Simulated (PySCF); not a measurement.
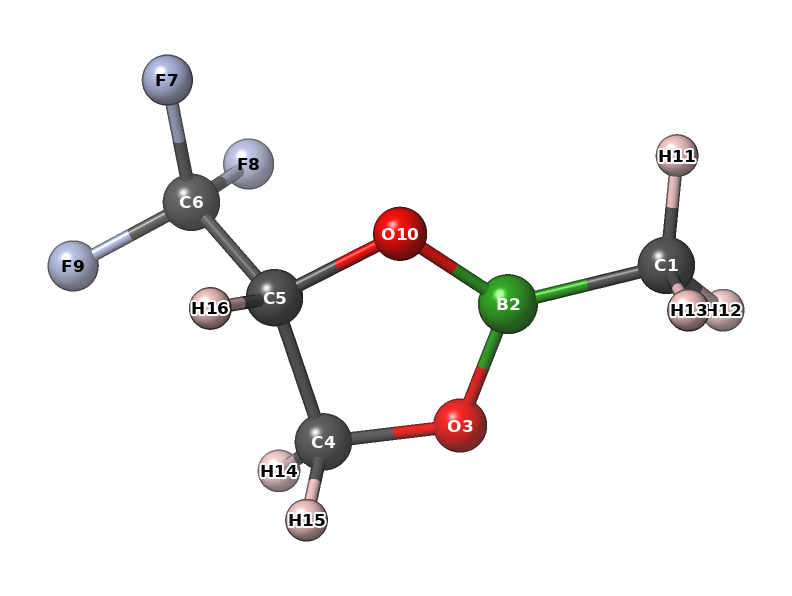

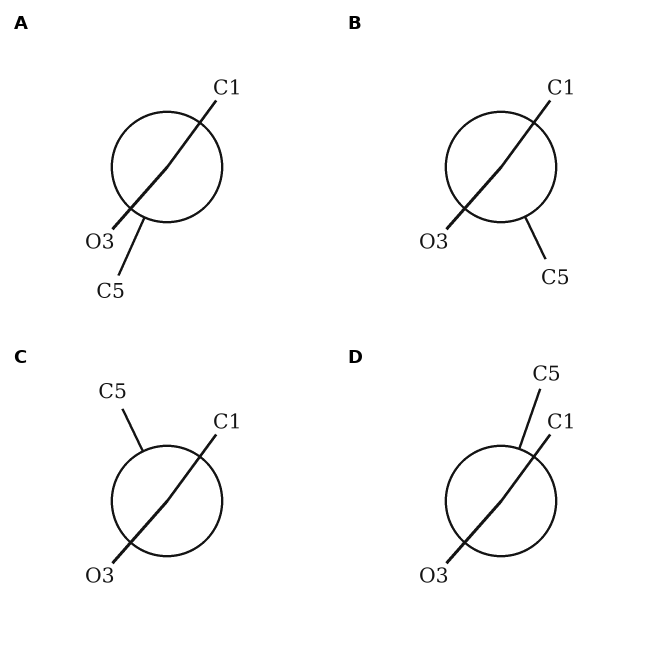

Depth is shown by fading: the farther an atom, the more it takes the colour of the background. Bonds that would overlap in a projection are set slightly apart. Geometry: a frame of a GFN2-xTB molecular-dynamics simulation, not a minimum.

Which Newman projection shows the view along B2–O10, with B2 in front?

Answer. A. The torsion angle O3–B2–O10–C5 is −7°, synperiplanar (eclipsed).

Cost: the PBE0/pcSseg-1 NMR shielding run behind this (16 atoms in its input) needed 86 s (wall time) on one thread (processor not recorded).
